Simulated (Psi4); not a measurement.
Excited-state calculation, with input and output: SiH2SF

- system: SiH2SF, multiplicity 2, SMILES F[SiH2][S]
- method: TDDFT (PBE0)/6-31+G*, UKS (Psi4 1.11)

The geometry was optimised with PBE0/6-31+G*.

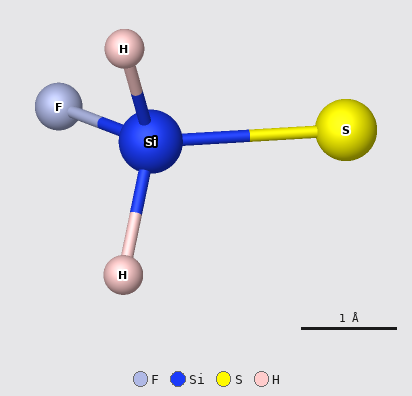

Figure 1. The structure as given in the input (ball-and-stick view, seen at a tilt). Bond lengths as drawn: F–Si 1.62 Å, H–Si 1.48 Å and S–Si 2.11 Å.

Input file (fh2ssi.inp):
```python
memory 1600 MB

molecule molecule1 {
  0 2
  F     -0.61833351    -0.04580129     3.03207691
  Si     0.17314238    -0.15964406     0.07480292
  S     -2.17597995     2.01273407    -2.30149934
  H     -0.03925717    -2.83179995    -0.74412124
  H      2.77043676     0.87297977    -0.13475070
  units bohr
}

set {
  basis 6-31+G*
  reference uks
  save_jk true
}

from psi4.driver.procrouting.response.scf_response import tdscf_excitations
result, w = energy('pbe0', return_wfn=True)
states = tdscf_excitations(w, states=6, tda=False)
print_variables()
```

Hardware: 1 thread of AMD EPYC (Zen 3), 64 GiB of memory available, shared host.

Launch command:
```bash
psi4 -n 1 fh2ssi.inp fh2ssi.out
```

Output:
```
Psi4 1.11 release

   => Loading Basis Set <=

    Name: 6-31+G*
    Role: ORBITAL
    Keyword: BASIS

         ---------------------------------------------------------
                                   SCF
                              UKS Reference
                        1 Threads,   1525 MiB Core
         ---------------------------------------------------------

  ==> Geometry <==

    Molecular point group: c1
    Full point group: C1

    Geometry (in Bohr), charge = 0, multiplicity = 2:

       Center              X                  Y                   Z               Mass
    ------------   -----------------  -----------------  -----------------  -----------------
         F            0.292222496615    -0.750327944559     3.214531428731    18.998403162730
         SI           1.083698386615    -0.864170714559     0.257257438731    27.976926534650
         S           -1.265423943385     1.308207415441    -2.119044821269    31.972071174400
         H            0.871298836615    -3.536326604559    -0.561666721269     1.007825032230
         H            3.680992766615     0.168453115441     0.047703818731     1.007825032230

  Running in c1 symmetry.

  Rotational constants: A =      0.71978  B =      0.12849  C =      0.11358 [cm^-1]
  Rotational constants: A =  21578.40530  B =   3851.90942  C =   3405.14097 [MHz]
  Nuclear repulsion =  141.443001954494065

  Charge       = 0
  Multiplicity = 2
  Electrons    = 41
  Nalpha       = 21
  Nbeta        = 20

  ==> Algorithm <==

  SCF Algorithm Type is DF.
  DIIS enabled.
  MOM disabled.
  Fractional occupation disabled.
  Guess Type is SAD.
  Energy threshold   = 1.00e-06
  Density threshold  = 1.00e-06
  Integral threshold = 1.00e-12

  ==> Primary Basis <==

  Basis Set: 6-31+G*
    Blend: 6-31+G*
    Number of shells: 32
    Number of basis functions: 69
    Number of Cartesian functions: 69
    Spherical Harmonics?: false
    Max angular momentum: 2

  ==> DFT Potential <==

   => LibXC <=

    Version 7.1.2

   => Composite Functional: PBE0 <=

    PBE0 Hyb-GGA Exchange-Correlation Functional

    Deriv               =              1
    GGA                 =           TRUE
    Meta                =          FALSE

    Exchange Hybrid     =           TRUE
    MP2 Hybrid          =          FALSE

   => Exchange Functionals <=

    0.7500   Perdew, Burke & Ernzerhof

   => Exact (HF) Exchange <=

    0.2500               HF

   => Correlation Functionals <=

    1.0000   Perdew, Burke & Ernzerhof

   => LibXC Density Thresholds  <==

    XC_HYB_GGA_XC_PBEH:  1.00E-15

   => Molecular Quadrature <=

    Radial Scheme          =       TREUTLER
    Pruning Scheme         =           NONE
    Nuclear Scheme         =       TREUTLER

    Blocking Scheme        =         OCTREE
    BS radius alpha        =              1
    Pruning alpha          =              1
    Radial Points          =             75
    Spherical Points       =            302
    Total Points           =         109961
    Total Blocks           =            901
    Max Points             =            255
    Max Functions          =             68
    Weights Tolerance      =       1.00E-15

   => Loading Basis Set <=

    Name: (6-31+G* AUX)
    Role: JKFIT
    Keyword: DF_BASIS_SCF

  ==> Integral Setup <==

  DFHelper Memory: AOs need 0.019 GiB; user supplied 0.929 GiB.
  SCF_SUBTYPE=INCORE selected. In-core MEM_DF algorithm will be used.
  Using in-core AOs.

  ==> MemDFJK: Density-Fitted J/K Matrices <==

    J tasked:                   Yes
    K tasked:                   Yes
    wK tasked:                   No
    Memory [MiB]:               951
    Algorithm:                 Core
    Schwarz Cutoff:           1E-12
    Mask sparsity (%):       0.4621
    Fitting Condition:        1E-10

   => Auxiliary Basis Set <=

  Basis Set: (6-31+G* AUX)
    Blend: HEAVY-AUG-CC-PVDZ-JKFIT
    Number of shells: 126
    Number of basis functions: 451
    Number of Cartesian functions: 451
    Spherical Harmonics?: false
    Max angular momentum: 3

  Cached 100.0% of DFT collocation blocks in 0.189 [GiB].

  Minimum eigenvalue in the overlap matrix is 1.8225060873E-03.
  Reciprocal condition number of the overlap matrix is 2.4636907984E-04.
    Using symmetric orthogonalization.

  ==> Pre-Iterations <==

  SCF Guess: Superposition of Atomic Densities via on-the-fly atomic UHF (no occupation information).

   -------------------------
    Irrep   Nso     Nmo
   -------------------------
     A         69      69
   -------------------------
    Total      69      69
   -------------------------

  ==> Iterations <==

                           Total Energy        Delta E     RMS |[F,P]|

   @DF-UKS iter SAD:  -787.90041732054510   -7.87900e+02   0.00000e+00
   @DF-UKS iter   1:  -788.31245628071633   -4.12039e-01   6.00085e-03 ADIIS/DIIS
   @DF-UKS iter   2:  -788.25884140486073    5.36149e-02   8.85644e-03 ADIIS/DIIS
   @DF-UKS iter   3:  -788.37976534744689   -1.20924e-01   8.87973e-04 ADIIS/DIIS
   @DF-UKS iter   4:  -788.38165064059103   -1.88529e-03   1.60467e-04 ADIIS/DIIS
   @DF-UKS iter   5:  -788.38175502105287   -1.04380e-04   5.41130e-05 DIIS
   @DF-UKS iter   6:  -788.38176641952771   -1.13985e-05   1.95469e-05 DIIS
   @DF-UKS iter   7:  -788.38176809754168   -1.67801e-06   4.77139e-06 DIIS
   @DF-UKS iter   8:  -788.38176823464562   -1.37104e-07   1.14304e-06 DIIS
   @DF-UKS iter   9:  -788.38176824422101   -9.57539e-09   3.86414e-07 DIIS
  Energy and wave function converged.

  ==> Post-Iterations <==

   Electrons on quadrature grid:
      Nalpha   =   20.9999749353 ; deviation = -2.506e-05
      Nbeta    =   19.9999747896 ; deviation = -2.521e-05
      Ntotal   =   40.9999497249 ; deviation = -5.028e-05

   @Spin Contamination Metric:   3.421278312E-03
   @S^2 Expected:                7.500000000E-01
   @S^2 Observed:                7.534212783E-01
   @S   Expected:                5.000000000E-01
   @S   Observed:                5.000000000E-01

    Orbital Energies [Eh]
    ---------------------

    Alpha Occupied:

       1A    -89.074539     2A    -66.334570     3A    -24.796639
       4A     -8.043792     5A     -5.988881     6A     -5.976275
       7A     -5.970851     8A     -5.402484     9A     -3.738208
      10A     -3.736730    11A     -3.734872    12A     -1.226785
      13A     -0.767701    14A     -0.579890    15A     -0.481843
      16A     -0.476324    17A     -0.463428    18A     -0.396224
      19A     -0.367475    20A     -0.336320    21A     -0.306913

    Alpha Virtual:

      22A     -0.004552    23A      0.003687    24A      0.008736
      25A      0.039785    26A      0.055239    27A      0.063626
      28A      0.079998    29A      0.082887    30A      0.097378
      31A      0.097475    32A      0.119108    33A      0.135593
      34A      0.255703    35A      0.260560    36A      0.280646
      37A      0.317897    38A      0.330988    39A      0.355645
      40A      0.383019    41A      0.451687    42A      0.468852
      43A      0.500782    44A      0.519123    45A      0.557986
      46A      0.578769    47A      0.603576    48A      0.681334
      49A      0.688760    50A      0.733353    51A      0.749469
      52A      0.813935    53A      0.839706    54A      0.878142
      55A      1.105822    56A      1.143917    57A      1.233458
      58A      1.555166    59A      1.574439    60A      1.622119
      61A      1.843462    62A      1.843602    63A      1.992215
      64A      1.998450    65A      2.037154    66A      2.789663
      67A      2.945712    68A      3.905050    69A      5.401113

    Beta Occupied:

       1A    -89.069170     2A    -66.334779     3A    -24.796787
       4A     -8.038287     5A     -5.973057     6A     -5.970130
       7A     -5.967616     8A     -5.402756     9A     -3.738479
      10A     -3.737092    11A     -3.735172    12A     -1.227113
      13A     -0.726228    14A     -0.573444    15A     -0.479853
      16A     -0.474470    17A     -0.460621    18A     -0.381241
      19A     -0.356144    20A     -0.292005

    Beta Virtual:

      21A     -0.185106    22A     -0.003644    23A      0.007574
      24A      0.010985    25A      0.042269    26A      0.057455
      27A      0.065237    28A      0.083439    29A      0.093685
      30A      0.099079    31A      0.108828    32A      0.123588
      33A      0.139557    34A      0.259041    35A      0.261435
      36A      0.281956    37A      0.321436    38A      0.331915
      39A      0.356206    40A      0.384073    41A      0.454939
      42A      0.475799    43A      0.524966    44A      0.538743
      45A      0.569686    46A      0.581215    47A      0.616724
      48A      0.684282    49A      0.696171    50A      0.789534
      51A      0.808308    52A      0.819342    53A      0.883685
      54A      0.883961    55A      1.111920    56A      1.149532
      57A      1.244148    58A      1.555184    59A      1.574399
      60A      1.621979    61A      1.843410    62A      1.843629
      63A      1.992051    64A      1.998261    65A      2.037341
      66A      2.789594    67A      2.945719    68A      3.923635
      69A      5.401358

    Final Occupation by Irrep:
              A
    DOCC [    20 ]
    SOCC [     1 ]
    NA   [    21 ]
    NB   [    20 ]

  @DF-UKS Final Energy:  -788.38176824422101

   => Energetics <=

    Nuclear Repulsion Energy =            141.4430019544940649
    One-Electron Energy =               -1372.9542391210420647
    Two-Electron Energy =                 486.5421409287278607
    DFT Exchange-Correlation Energy =     -43.4126720064008396
    Empirical Dispersion Energy =           0.0000000000000000
    VV10 Nonlocal Energy =                  0.0000000000000000
    Total Energy =                       -788.3817682442210071

  UHF NO Occupations:
  HONO-2 :   19  A 1.9997954
  HONO-1 :   20  A 1.9988237
  HONO-0 :   21  A 1.0000000
  LUNO+0 :   22  A 0.0011763
  LUNO+1 :   23  A 0.0002046
  LUNO+2 :   24  A 0.0001775
  LUNO+3 :   25  A 0.0001253

Computation Completed

Properties will be evaluated at   0.000000,   0.000000,   0.000000 [a0]

Properties computed using the SCF density matrix

 Multipole Moments:

 ------------------------------------------------------------------------------------
     Multipole            Electronic (a.u.)      Nuclear  (a.u.)        Total (a.u.)
 ------------------------------------------------------------------------------------

 L = 1.  Multiply by 2.5417464519 to convert [e a0] to [Debye]
 Dipole X            :         -1.7079096            2.1072884            0.3993788
 Dipole Y            :          1.0435866           -1.2878963           -0.2443098
 Dipole Z            :          1.5302102           -1.8862930           -0.3560829
 Magnitude           :                                                    0.5882055

 ------------------------------------------------------------------------------------

	total time  =          4 seconds =       0.07 minutes

******************************************************************************************
**********                               WARNING                                **********
**********       The names of excited state variables changed between 1.5       **********
**********     and 1.6. For a quick solution, remove the symmetry specifier     **********
**********   from the variable name. For full details, see 'Notes on Psivars'   **********
**********                        in the documentation.                         **********
******************************************************************************************

         ---------------------------------------------------------
                         TDSCF excitation energies
         ---------------------------------------------------------

  ==> Options <==

     Residual threshold  : 1.0000e-04
     Initial guess       : denominators
     Reference           : UHF
     Solver type         : RPA (Hamiltonian)

  ==> Requested Excitations <==

      6 singlet states with A symmetry

  ==> Seeking the lowest 6 singlet states with A symmetry

                        Generalized Hamiltonian Solver

  ==> Options <==

    Max number of iterations        = 60
    Eigenvector tolerance           = 1.0000e-04
    Max number of expansion vectors = 1200

  => Iterations <=
                              Max[D[value]]     Max[|R|]   # vectors
  HamiltonianSolver iter   1:   2.45988e-01  1.21539e-01     24
  HamiltonianSolver iter   2:   5.43293e-03  3.86492e-02     36
  HamiltonianSolver iter   3:   3.73167e-03  4.62160e-02     48
  HamiltonianSolver iter   4:   4.83496e-04  1.36755e-02     60
  HamiltonianSolver iter   5:   5.56074e-05  4.64012e-03     72
  HamiltonianSolver iter   6:   5.08194e-06  1.45512e-03     82
  HamiltonianSolver iter   7:   3.76628e-07  4.71015e-04     90
  HamiltonianSolver iter   8:   3.09515e-08  1.53643e-04     94
  HamiltonianSolver iter   9:   2.88545e-09  8.88992e-05     96      Converged

******************************************************************************************
**********                               WARNING                                **********
**********  Length-gauge rotatory strengths are **NOT** gauge-origin invariant  **********
******************************************************************************************

                                    Excitation Energy         Total Energy        Oscillator Strength             Rotatory Strength
     #   Sym: GS->ES (Trans)        au              eV              au          au (length)    au (velocity)    au (length)    au (velocity)
    ---- -------------------- --------------- --------------- --------------- --------------- --------------- --------------- ---------------
     1        A->A (1 A)       0.01251         0.34036        -788.36926       0.0000          0.0002          0.0000         -0.0000
     2        A->A (1 A)       0.08799         2.39433        -788.29378       0.0002          0.0019         -0.0000         -0.0000
     3        A->A (1 A)       0.15018         4.08657        -788.23159       0.0276          0.0225         -0.0000         -0.0000
     4        A->A (1 A)       0.22475         6.11578        -788.15702       0.0060          0.0090          0.0000          0.0000
     5        A->A (1 A)       0.22873         6.22411        -788.15304       0.0038          0.0035          0.0000          0.0000
     6        A->A (1 A)       0.24047         6.54364        -788.14129       0.0043          0.0034         -0.0000         -0.0000

Contributing excitations and de-excitations
Only contributions with abs(coeff) > 1.00e-01 will be printed:

Excited State    1 (1 A):   0.01251 au   3642.75 nm f = 0.0000
Alpha orbitals:
  Sums of squares: Xssq =  2.221902e-03; Yssq =  2.019762e-03; Xssq - Yssq =  2.021396e-04
Beta orbitals:
  Sums of squares: Xssq =  1.022667e+00; Yssq =  2.286923e-02; Xssq - Yssq =  9.997979e-01
     20a (b) ->  21a (b)   -1.008911 (101.790%)
     20a (b) <-  21a (b)   -0.149257 ( 2.228%)

Excited State    2 (1 A):   0.08799 au   517.83 nm f = 0.0002
Alpha orbitals:
  Sums of squares: Xssq =  2.948889e-03; Yssq =  1.670975e-03; Xssq - Yssq =  1.277914e-03
Beta orbitals:
  Sums of squares: Xssq =  9.993786e-01; Yssq =  6.564775e-04; Xssq - Yssq =  9.987221e-01
     17a (b) ->  21a (b)    0.113945 ( 1.298%)
     19a (b) ->  21a (b)   -0.989974 (98.005%)

Excited State    3 (1 A):   0.15018 au   303.39 nm f = 0.0276
Alpha orbitals:
  Sums of squares: Xssq =  1.055050e-02; Yssq =  2.081430e-03; Xssq - Yssq =  8.469074e-03
Beta orbitals:
  Sums of squares: Xssq =  9.922004e-01; Yssq =  6.694342e-04; Xssq - Yssq =  9.915309e-01
     18a (b) ->  21a (b)    0.993491 (98.702%)

Excited State    4 (1 A):   0.22475 au   202.73 nm f = 0.0060
Alpha orbitals:
  Sums of squares: Xssq =  5.075001e-03; Yssq =  6.948644e-04; Xssq - Yssq =  4.380137e-03
Beta orbitals:
  Sums of squares: Xssq =  9.956769e-01; Yssq =  5.708400e-05; Xssq - Yssq =  9.956199e-01
     15a (b) ->  21a (b)    0.163300 ( 2.667%)
     17a (b) ->  21a (b)    0.973620 (94.794%)
     19a (b) ->  21a (b)    0.120816 ( 1.460%)

Excited State    5 (1 A):   0.22873 au   199.20 nm f = 0.0038
Alpha orbitals:
  Sums of squares: Xssq =  2.699600e-01; Yssq =  1.227593e-03; Xssq - Yssq =  2.687324e-01
     21a (a) ->  22a (a)   -0.489191 (23.931%)
Beta orbitals:
  Sums of squares: Xssq =  7.318814e-01; Yssq =  6.137626e-04; Xssq - Yssq =  7.312676e-01
     20a (b) ->  22a (b)    0.803202 (64.513%)
     20a (b) ->  23a (b)   -0.209936 ( 4.407%)
     20a (b) ->  24a (b)    0.120057 ( 1.441%)
     20a (b) ->  27a (b)    0.107492 ( 1.155%)

Excited State    6 (1 A):   0.24047 au   189.47 nm f = 0.0043
Alpha orbitals:
  Sums of squares: Xssq =  2.796690e-01; Yssq =  1.056873e-03; Xssq - Yssq =  2.786121e-01
     21a (a) ->  23a (a)    0.477606 (22.811%)
     21a (a) ->  24a (a)   -0.106922 ( 1.143%)
     21a (a) ->  28a (a)    0.119983 ( 1.440%)
Beta orbitals:
  Sums of squares: Xssq =  7.221371e-01; Yssq =  7.492802e-04; Xssq - Yssq =  7.213879e-01
     20a (b) ->  22a (b)   -0.258001 ( 6.656%)
     20a (b) ->  23a (b)   -0.739483 (54.684%)
     20a (b) ->  24a (b)    0.209628 ( 4.394%)
     20a (b) ->  26a (b)    0.119114 ( 1.419%)
     20a (b) ->  28a (b)   -0.174826 ( 3.056%)

******************************************************************************************
**********                               WARNING                                **********
**********       The names of excited state variables changed between 1.5       **********
**********     and 1.6. For a quick solution, remove the symmetry specifier     **********
**********   from the variable name. For full details, see 'Notes on Psivars'   **********
**********                        in the documentation.                         **********
******************************************************************************************

  Variable Map:
  ----------------------------------------------------------------------------
  "CURRENT ENERGY"              =>    -788.381768244221
  "CURRENT REFERENCE ENERGY"    =>    -788.381768244221
  "DD SOLVATION ENERGY"         =>       0.000000000000
  "DFT FUNCTIONAL TOTAL ENERGY" =>    -788.381768244221
  "DFT TOTAL ENERGY"            =>    -788.381768244221
  "DFT VV10 ENERGY"             =>       0.000000000000
  "DFT XC ENERGY"               =>     -43.412672006401
  "GRID ELECTRONS ALPHA"        =>      20.999974935255
  "GRID ELECTRONS BETA"         =>      19.999974789629
  "GRID ELECTRONS TOTAL"        =>      40.999949724884
  "NUCLEAR REPULSION ENERGY"    =>     141.443001954494
  "ONE-ELECTRON ENERGY"         =>   -1372.954239121042
  "PCM POLARIZATION ENERGY"     =>       0.000000000000
  "PE ENERGY"                   =>       0.000000000000
  "SCF ITERATION ENERGY"        =>    -788.381768244221
  "SCF ITERATIONS"              =>       9.000000000000
  "SCF TOTAL ENERGY"            =>    -788.381768244221
  "TWO-ELECTRON ENERGY"         =>     486.542140928728
  "XC GRID RADIAL POINTS"       =>      75.000000000000
  "XC GRID SPHERICAL POINTS"    =>     302.000000000000
  "XC GRID TOTAL POINTS"        =>  109961.000000000000

  Array Variable Map:
  ----------------------------------------------------------------------------
  "CURRENT DIPOLE"              =>       0.399378792003 ... -0.356082876758 1 by 3
  "SCF DIPOLE"                  =>       0.399378792003 ... -0.356082876758 1 by 3
  "SCF TOTAL ENERGIES"          =>    -787.900417320545 ... -788.381768244221 1 by 10

    Psi4 run time: 0:00:39.38
```

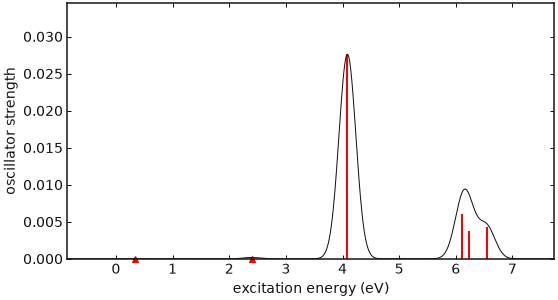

Figure 2. Computed excitations as sticks (degenerate states added up, dark ones marked on the axis), with a Gaussian envelope of 0.35 eV full width at half maximum, scaled to the tallest. Of the 6 states the lowest lies at 0.34 eV (f = 0.000); the strongest line is at 4.09 eV, or 303 nm (f = 0.028).

Key numbers:

- outcome: converged
- total energy: −788.381768 hartree
- basis functions: 69
- ⟨S²⟩: 0.753
- dipole moment: 1.50 D
- lowest excitation: 0.34 eV
- wall time: 41 s
- peak memory: 0.41 GiB
